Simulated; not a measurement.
## Run report: Si2PH7SO (charge +1), single-point calculation

Si2PH7SO, charge +1, multiplicity 2, set up with UKS wB97M-V/cc-pVDZ.

The geometry comes from this level: PBE0-D4/def2-TZVP.

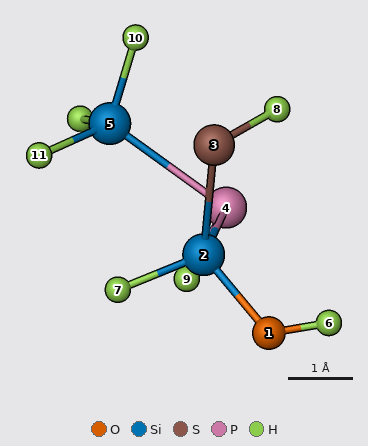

The structure (ball-and-stick view, seen at a tilt; atoms are numbered from 1 in the order of the input). Bond lengths as drawn: H–O 0.96 Å, H–P 1.42 Å, H–S 1.34 Å, H–Si 1.48 to 1.49 Å, O–Si 1.64 Å, P–Si 2.24 to 2.25 Å and S–Si 2.14 Å.

### Input file
```yaml
crystal:
  periodic: [false, false, false]
  atoms:
    - {symbol: O, position_ang: [-0.741915, 2.440814, 1.175512]}
    - {symbol: Si, position_ang: [-0.202041, 0.915482, 0.899878]}
    - {symbol: S, position_ang: [-1.353642, -0.633132, 1.825686]}
    - {symbol: P, position_ang: [-0.206846, 0.448579, -1.290723]}
    - {symbol: Si, position_ang: [0.916190, -1.492576, -1.070701]}
    - {symbol: H, position_ang: [-1.610366, 2.678412, 0.845961]}
    - {symbol: H, position_ang: [1.119553, 0.866389, 1.560511]}
    - {symbol: H, position_ang: [-2.237643, -0.726173, 0.816905]}
    - {symbol: H, position_ang: [0.936796, 1.241727, -1.580052]}
    - {symbol: H, position_ang: [-0.081672, -2.579480, -0.920778]}
    - {symbol: H, position_ang: [1.843863, -1.510245, 0.090999]}
    - {symbol: H, position_ang: [1.694722, -1.704997, -2.319198]}
basis:
  gaussian: {orbitals: cc-pVDZ}
total_charge: 1
magnetization: {spin_polarized: true, initial_magnetization: 1}
hamiltonian: {xc: {name: wB97M-V}, dispersion: d4}
```

Launch command:
```bash
dft run in.yaml --threads 4 --pin off --events-out ev --progress --plain --max-ram 10444MiB
```

### Output
```
Error: invalid value for `hamiltonian.dispersion`: no damping is tabulated for this functional; type it, or the functional that lends it
```

### What the run reported

| quantity | value |
| --- | --- |
| outcome | refused by the program |
| hardware | 4 threads of Arm Neoverse V1, 23 GiB of memory available, shared host |

### What went wrong

This input holds a deliberate fault: damping. The program refused the input: “invalid value for `hamiltonian.dispersion`: no damping is tabulated for this functional; type it, or the functional that lends it”

Time and hardware: the run behind this (12 atoms in its input) lasted 0.05 s of wall time on 4 threads of Arm Neoverse V1. The machine was shared, so the time is rough. The program was a development build.
